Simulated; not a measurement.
# InSb: crystal structure

InSb, cubic, space group F4̄3m (No. 216); a = 6.450 Å. Cell and atoms were relaxed with LDA.

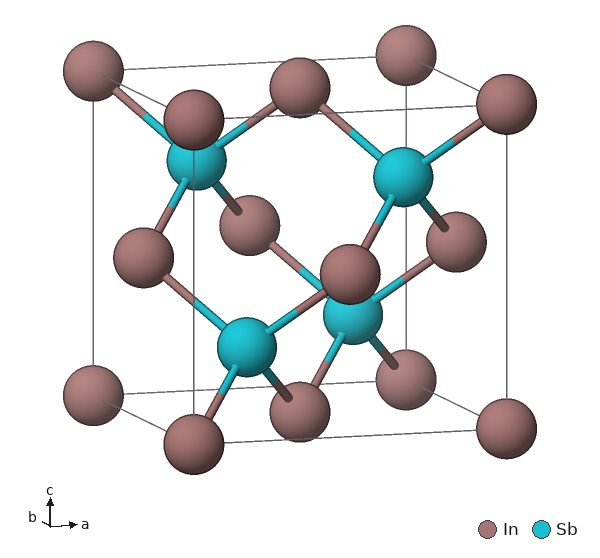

An atom on a face belongs half to this cell, one on an edge a quarter and one at a corner an eighth, since the neighbouring cells share it. That gives:

```
element        place  drawn  share of each  atoms
     In  at a corner      8            1/8      1
     In    on a face      6            1/2      3
     Sb       inside      4              1      4
```

So the cell holds 4 In and 4 Sb, which is four formula units of InSb.

Its volume is 268.28 Å³ and the atoms in it weigh 946.31 u, so the density is 946.31 × 1.6605 / 268.28 = 5.86 g/cm³.

The run (cell relaxation, LDA, InSb, 8 atoms, k-mesh 6×6×6, cutoff 420 eV) took 18 s on 8 threads of Arm Neoverse N1, shared host.
